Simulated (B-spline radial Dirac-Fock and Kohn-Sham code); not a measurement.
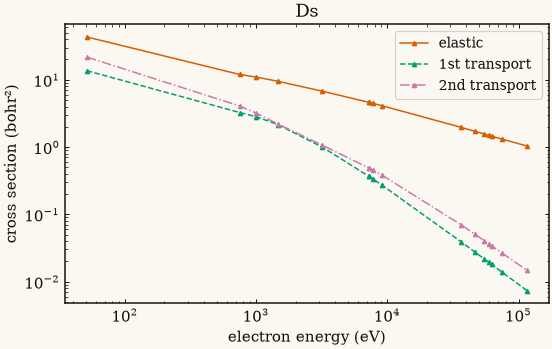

Integrated elastic and transport cross sections for electrons against energy. It refers to neutral Ds. Method: Dirac partial waves in the static Dirac–Fock field with Furness–McCarthy exchange, no polarisation or absorption (computed with a B-spline radial atomic code).

Q: Why does the transport cross section fall faster?

A: It weights each event by 1 − cos θ, and fast electrons are deflected by small angles: at 116 keV it is 140 times smaller than the elastic one.
